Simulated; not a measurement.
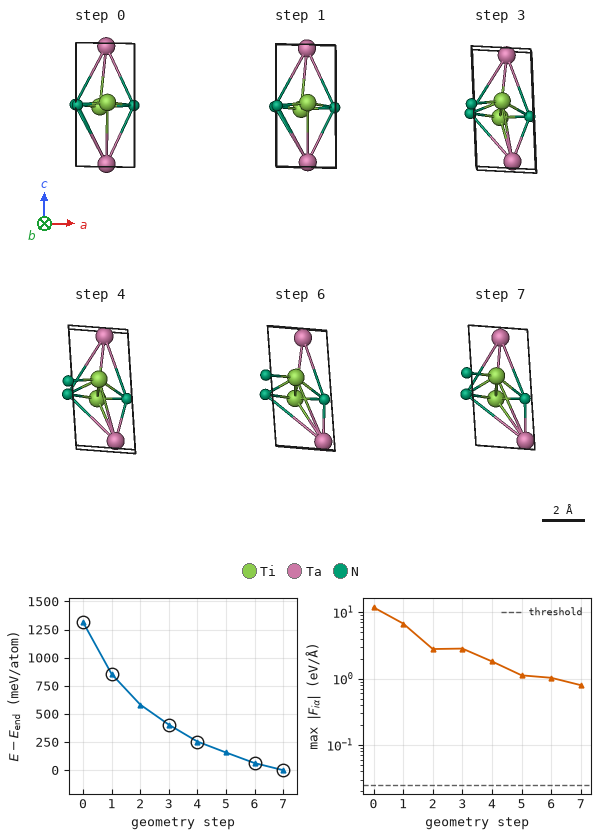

Frames of a relaxation of a crystal of TaTiN (a generated structure, set up in P1) (coarse preliminary run), marked on the history of the run. A ball-and-stick model of the cell of the calculation, seen along the b axis.

Method: DFT PBE, scalar-relativistic, plane waves, PAW. (plane-wave cutoff 420 eV; k-point mesh 8 × 4 × 4; occupations gaussian; smearing width 0.2 eV; no spin polarisation; cell and atoms relaxed; force threshold 0.025 eV/Å; at most 60 steps)

> Describe the path.

The run was cut off at its time limit before the relaxation converged, so the last structure is only a point on the way. The atom that moves furthest relative to the cell is a Ta atom (0.93 Å in a general direction near +a). By element the largest moves are Ta 0.93 Å, N 0.89 Å, Ti 0.59 Å. The drawn cell changes as follows: a 2.791 → 2.815 Å (+0.9 %), b 5.735 → 5.256 Å (−8.3 %), c 5.891 → 5.734 Å (−2.7 %), α 90.6° → 90.5°, β 90.9° → 97.9°, γ 91.2° → 91.0°; the volume changes by −10.8 %. Among the contacts that change: Ta–Ti 4.335 → 2.968 Å, N–Ta 3.597 → 2.305 Å, N–Ta 3.541 → 4.805 Å, N–Ta 3.571 → 2.391 Å. Bond angles that change, for instance: Ti–N–Ti 114.8° → 84.5°, Ti–Ta–Ta 90.3° → 62.4°, Ti–Ta–Ta 89.7° → 117.6°. The space group stays P1 (No. 1). The energy falls by 1316 meV per atom in 7 geometry steps. Largest force component: 12 eV/Å at the start, 0.8 eV/Å at the end. The pressure goes from 16.42 to −0.37 GPa. The run took 8.1 min on 1 thread of AMD EPYC (Zen 3), with other jobs on the host, peak memory 0.48 GiB. From step 0 to 1: a Ta atom moves most (0.19 Å), volume +0.3 %, energy −461 meV per atom. From step 1 to 3: Ta and N atoms move most (0.36 Å), volume −6.3 %, energy −450 meV per atom. From step 3 to 4: a Ta atom moves most (0.19 Å), volume −1.6 %, energy −150 meV per atom. From step 4 to 6: a Ta atom moves most (0.39 Å), volume −2.2 %, energy −191 meV per atom. From step 6 to 7: a Ta atom moves most (0.19 Å), volume −1.4 %, energy −63.0 meV per atom.

```
step  E − E(0), meV/atom  largest force component, eV/Å  pressure, GPa  volume, Å³/atom
   0                0.00                        11.8257          16.42           15.708
   1             -461.39                         6.7504           3.56           15.755
   2             -732.90                         2.7868           2.16           15.136
   3             -911.32                         2.8303           1.30           14.757
   4            -1061.68                         1.8127           1.00           14.514
   5            -1158.93                         1.1193          -0.26           14.423
   6            -1252.95                         1.0277          -0.34           14.198
   7            -1316.00                         0.7954          -0.37           14.005
```
